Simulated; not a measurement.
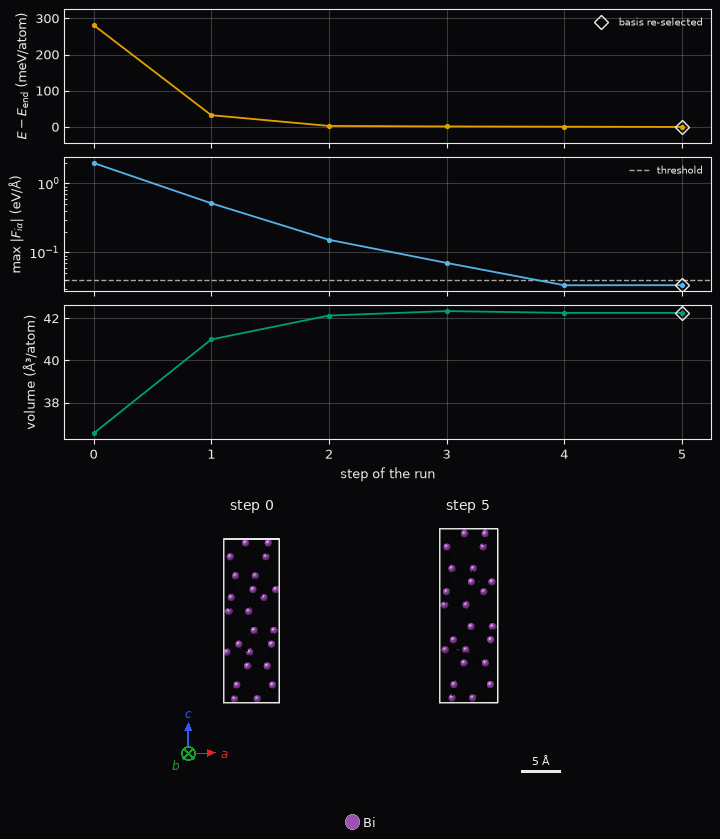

First and last geometry of a relaxation of crystalline Bi (built on the alpha-boron_166 type) (coarse preliminary run), with the history of the run. Style: ball-and-stick. Shown: the conventional cell (3 times the calculation's cell), along the b axis. Lengths and directions refer to the drawn axes.

Case: alpha-boron type (R-3m, No. 166).

All numbers below come from an electronic-structure code, DFT PBEsol, scalar-relativistic, plane waves, PAW. Settings: plane-wave cutoff 420 eV; k-point mesh 3 × 3 × 3; occupations gaussian; smearing width 0.1 eV; no spin polarisation; cell and atoms relaxed; force threshold 0.04 eV/Å; at most 70 steps.

> Did the run converge, and what did it change?

It converged. The energy falls by 281 meV per atom in 4 accepted moves (5 points after the start). The largest force component goes from 2 to 0.034 eV/Å. Pressure: 10.27 GPa at the start and −0.05 GPa at the end. The SCF was repeated once at an unchanged geometry on a basis and grid sized afresh for the cell, which shifted the energy by 0.7 meV per atom at most. The largest moves relative to the cell, 0.29 Å, are those of Bi atoms. The volume changes by +15.7 %, with a = b 8.405 → 8.769 Å (+4.3 %), c 21.500 → 22.843 Å (+6.2 %). Some distances before and after: Bi–Bi 3.051 → 3.512 Å, Bi–Bi 3.441 → 3.121 Å, Bi–Bi 2.856 → 3.124 Å, Bi–Bi 3.077 → 3.340 Å. Among the angles between lasting bonds that change: Bi–Bi–Bi 107.0° → 116.3°, Bi–Bi–Bi 107.9° → 100.7°, Bi–Bi–Bi 59.3° → 63.6°. The space group stays R-3m (No. 166).

The PBEsol cell relaxation behind this (12 atoms in its input) took 74 s of wall time on one thread (processor not recorded). The program was a development build.
